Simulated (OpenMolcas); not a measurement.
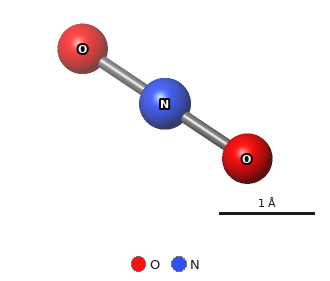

*The input geometry (ball-and-stick view, seen at an oblique angle).*

**NO$_{2}$ (charge +1): single-point calculation**

- system: NO$_{2}$ (nitryl ion), charge +1
- method: HF/STO-3G, RHF (OpenMolcas 26.06)

The geometry comes from this level: PBE0-D4/def2-TZVP.

**Input**
```
&GATEWAY
 BASLIB=$CurrDir
 BASISSET
 O.STO-3G....
 O1 -0.572980 0.927020 -0.209580 angstrom
 O3 0.572990 -0.927010 0.209580 angstrom
 End of Basis
 BASISSET
 N.STO-3G....
 N2 -0.000010 -0.000010 0.000000 angstrom
 End of Basis

&SEWARD

&SCF
 CHARGE=1
 PRORBITALS=1 1
```

Launched with:
```bash
export MOLCAS_MEM=1860
pymolcas step1.input > step1.log
```

**Log**
```
--- Start Module: gateway ---

                                              &GATEWAY

                       available to each process: 1.9 GB of memory, 1 thread

 Basis Set     1 Label: O.STO-3G....
 Basis set is read from library:.
 basistype.tbl is not found

 Basis Set     2 Label: N.STO-3G....
 Basis set is read from library:.
 basistype.tbl is not found

++    Symmetry information:
      ---------------------

                    Character Table for C1

                             E
                    a        1  x, y, xy, Rz, z, xz, Ry, yz, Rx, I
--

++    Basis set information:
      ----------------------

      Basis set label: O.STO-3G.........

      Electronic valence basis set:
      ------------------
      Associated Effective Charge   8.000000 au
      Associated Actual Charge      8.000000 au
      Nuclear Model: Point charge

      Shell  nPrim  nBasis  Cartesian Spherical Contaminant
         s       6       2        X
         p       3       1        X

      Basis set label: N.STO-3G.........

      Electronic valence basis set:
      ------------------
      Associated Effective Charge   7.000000 au
      Associated Actual Charge      7.000000 au
      Nuclear Model: Point charge

      Shell  nPrim  nBasis  Cartesian Spherical Contaminant
         s       6       2        X
         p       3       1        X
--

++    Molecular structure info:
      -------------------------

                    ************************************************
                    **** Cartesian Coordinates / bohr, angstrom ****
                    ************************************************

     Center  Label                x              y              z                     x              y              z
        1      O1              -1.082775       1.751814      -0.396049             -0.572980       0.927020      -0.209580
        2      O3               1.082794      -1.751795       0.396049              0.572990      -0.927010       0.209580
        3      N2              -0.000019      -0.000019       0.000000             -0.000010      -0.000010       0.000000

                    ***************************************
                    *    InterNuclear Distances / bohr    *
                    ***************************************

               1 O1            2 O3            3 N2
    1 O1       0.000000
    2 O3       4.194328        0.000000
    3 N2       2.097173        2.097155        0.000000

                    *******************************************
                    *    InterNuclear Distances / angstrom    *
                    *******************************************

               1 O1            2 O3            3 N2
    1 O1       0.000000
    2 O3       2.219543        0.000000
    3 N2       1.109776        1.109767        0.000000

                    **************************************
                    *    Valence Bond Angles / degree    *
                    **************************************
                          Atom centers                 Phi
                      1 O1       3 N2       2 O3       180.00
--

            Nuclear Potential Energy             68.66416215 au

--- Stop Module: gateway /rc=_RC_ALL_IS_WELL_ ---

--- Start Module: seward ---

                                              &SEWARD

                       available to each process: 1.9 GB of memory, 1 thread

               SEWARD will generate:
                  Multipole Moment integrals up to order  2
                  Kinetic Energy integrals
                  Nuclear Attraction integrals (point charge)
                  One-Electron Hamiltonian integrals
                  Velocity integrals
                  Orbital angular momentum around (  0.0000   0.0000   0.0000 )
                  Velocity quadrupole around (  0.0000   0.0000   0.0000 )
                  Two-Electron Repulsion integrals

                   Integrals are discarded if absolute value <: 1.00E-14
                   Integral cutoff threshold is set to       <: 1.00E-16

            Nuclear Potential Energy             68.66416215 au

      Basis set specifications :
      Symmetry species         a
      Basis functions           15

--- Stop Module: seward /rc=_RC_ALL_IS_WELL_ ---

--- Start Module: scf ---

                                                &SCF

                       available to each process: 1.9 GB of memory, 1 thread

++    Input section:
      --------------

      Header of the integral files:

      Cartesian coordinates in angstrom:
      -----------------------------------------------------
      No.  Label        X            Y            Z
      -----------------------------------------------------
       1   O1        -0.57298000   0.92702000  -0.20958000
       2   O3         0.57299000  -0.92701000   0.20958000
       3   N2        -0.00001000  -0.00001000   0.00000000
      -----------------------------------------------------
      Nuclear repulsion energy =   68.66416215
--

++    Orbital specifications:
      -----------------------

      Symmetry species               1
                                     a
      Frozen orbitals                0
      Aufbau                        11
      Start temperature = 0.500
      End temperature   = 0.010
      Temperature Factor= 0.460
      Deleted orbitals               0
      Total number of orbitals      15
      Number of basis functions     15
--

      Molecular charge                           1.000

++    Optimization specifications:
      ----------------------------

      SCF Algorithm: Conventional
      Minimized density differences are used
      Number of density matrices in core                 5
      Maximum number of NDDO SCF iterations            400
      Maximum number of HF SCF iterations              400
      Threshold for SCF energy change             1.00E-09
      Threshold for density matrix                1.00E-04
      Threshold for Fock matrix                   1.50E-04
      Threshold for linear dependence             1.00E-09
      Threshold at which DIIS is turned on        1.50E-01
      Maximum depth in the DIIS procedure                5
      Maximum depth in the BFGS Hessian update          30
      Threshold at which QNR/C2DIIS is turned on  7.50E-02
      Threshold for Norm(delta) (QNR/C2DIIS)      1.00E-03
      All orbitals punched on: SCFORB
--

      Input vectors read from INPORB
      Orbital file label: *Guess orbitals

++ Convergence information
                                   SCF        iterations: Energy and convergence statistics

Iter     Tot. SCF        One-elec.       Two-elec.     Energy      Max Dij or  Max Fij      DNorm      TNorm      AccCon     Time
         Energy          Energy          Energy        Change      Delta Norm                                                in Sec.
   1  -196.713484641  -401.697520468   136.319873672   0.00E+00    7.22E-02*   1.58E-01*    8.79E+00   4.94E+01   None         0.
   2  -199.560719923  -401.125050721   132.900168643  -2.85E+00*   1.75E-01*   1.27E-01*    4.74E+00   4.86E+01   EDIIS        0.
   3  -200.627726648  -401.241161117   131.949272314  -1.07E+00*   6.64E-02*   3.54E-02*    1.93E+00   4.85E+01   EDIIS        0.
   4  -200.912339817  -401.083230969   131.506728997  -2.85E-01*   6.55E-02*   4.31E-02*    5.43E-01   4.84E+01   EDIIS        0.
   5  -200.921702851  -401.185470215   131.599605209  -9.36E-03*   4.63E-02*   2.33E-02*    2.19E-01   4.85E+01   EDIIS        0.
   6  -200.922967916  -401.125936166   131.538806096  -1.27E-03*   1.63E-02*   1.26E-02*    5.12E-02   4.84E+01   EDIIS        0.

       Fermi aufbau procedure completed!
      nOcc=   11

   7  -200.923434769  -401.156878875   131.569281951  -4.67E-04*   1.63E-03*   3.84E-03*    5.00E-03   4.85E+01   c2DIIS       0.
   8  -200.923541113  -401.147504992   131.559801724  -1.06E-04*   4.49E-04    4.95E-04*    1.74E-04   4.85E+01   QNRc2DIIS    0.
   9  -200.923541942  -401.148144813   131.560440717  -8.29E-07*   3.89E-04    1.83E-04*    4.93E-05   4.85E+01   QNRc2DIIS    0.
  10  -200.923542136  -401.148107322   131.560403031  -1.94E-07*   3.39E-05    2.41E-05     3.40E-05   4.85E+01   QNRc2DIIS    0.
  11  -200.923542138  -401.148144135   131.560439841  -2.35E-09*   6.36E-06    3.19E-06     3.60E-04   4.85E+01   QNRc2DIIS    0.
  12  -200.923542138  -401.148149982   131.560445689  -1.91E-11    3.30E-06    3.01E-06     4.57E-04   4.85E+01   QNRc2DIIS    0.

       Convergence after  12 Iterations
--

 *****************************************************************************************************************************
 *                                             SCF/KS-DFT Program, Final results                                             *
 *                                                       Final Results                                                       *
 *****************************************************************************************************************************

::    Total SCF energy                               -200.9235421383
      One-electron energy                            -401.1481499824
      Two-electron energy                             131.5604456893
      Nuclear repulsion energy                         68.6641621548
      Kinetic energy (interpolated)                   196.4215784823
      Virial theorem                                    1.0229199037
      Total spin, S(S+1)                                0.0000000000
      Total spin, S                                     0.0000000000
      Max non-diagonal density matrix element           0.0000040572
      Max non-diagonal Fock matrix element              0.0000016870

      All orbitals with orbital energies smaller than  E(LUMO)+0.5 are printed

++    Molecular orbitals:
      -------------------

      Title: SCF orbitals

      Molecular orbitals for symmetry species 1: a

          Orbital            1         2         3         4         5         6         7         8         9        10
          Energy          -21.0215  -21.0215  -16.3128   -2.1304   -1.9864   -1.2343   -1.2194   -1.2194   -1.1205   -0.8737
          Occ. No.          2.0000    2.0000    2.0000    2.0000    2.0000    2.0000    2.0000    2.0000    2.0000    2.0000

          Orbital           11        12        13        14
          Energy           -0.8737   -0.2199   -0.2199    0.0755
          Occ. No.          2.0000    0.0000    0.0000    0.0000

--

++    Molecular charges:
      ------------------

      Mulliken charges per centre and basis function type
      ---------------------------------------------------

                O1      O3      N2
      1s       3.8641  3.8641  3.1820
      2px      1.3355  1.3355  1.0863
      2pz      1.4326  1.4326  1.1023
      2py      1.1542  1.1542  1.0565
      Total    7.7864  7.7864  6.4271

      N-E      0.2136  0.2136  0.5729

      Total electronic charge=   22.000000

      Total            charge=    1.000000
--

++    Molecular properties:
      ---------------------

      Charge (e):
                      =    1.0000
      Dipole Moment (debye):
      Origin of the operator (angstrom)=    0.0000    0.0000    0.0000
                   X= -1.4543E-05               Y= -4.3509E-05               Z=  4.0471E-06           Total=  4.6054E-05
      Center of Charge (angstrom)
                     X=   -0.00000259               Y=   -0.00000863               Z=    0.00000084
      Quadrupole Moment (debye*angstrom):
      Origin of the operator (angstrom)=    0.0000    0.0000    0.0000
                  XX= -1.2388E+01              XY= -8.5640E-02              XZ=  1.9362E-02              YY= -1.2302E+01
                  YZ= -3.1325E-02              ZZ= -1.2434E+01
      In traceless form (debye*angstrom)
                  XX= -1.9884E-02              XY= -1.2846E-01              XZ=  2.9042E-02              YY=  1.0855E-01
                  YZ= -4.6987E-02              ZZ= -8.8663E-02
--

--- Stop Module: scf /rc=_RC_ALL_IS_WELL_ ---

.##################.
.# Happy landing! #.
.##################.

    Timing: Wall=2.06 User=1.60 System=0.46
```

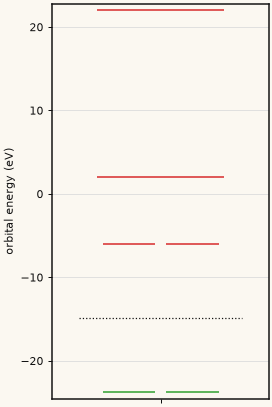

*Orbital energies near the frontier; the dotted line parts filled from empty levels, and levels within 0.02 eV of each other stand side by side.*

Highest filled −23.77 eV, lowest empty −5.98 eV, 17.79 eV apart.

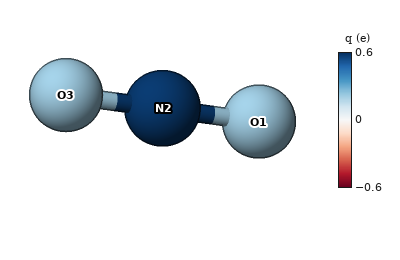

*Mulliken charges, as the colour of each atom (ball-and-stick view, seen at a tilt; atoms are numbered from 1 in the order of the input).*

By element: O +0.21 and N +0.57 e.

**Results in brief**

```json
{"quantity": "outcome", "value": "converged"}
{"quantity": "total energy", "value": "−200.923542 hartree"}
{"quantity": "basis functions", "value": "15"}
{"quantity": "HOMO", "value": "−23.77 eV"}
{"quantity": "LUMO", "value": "−5.98 eV"}
{"quantity": "hardware", "value": "1 thread of Arm Neoverse N1, 24 GiB of memory available, shared host"}
{"quantity": "wall time", "value": "2.4 s"}
{"quantity": "peak memory", "value": "0.37 GiB"}
```
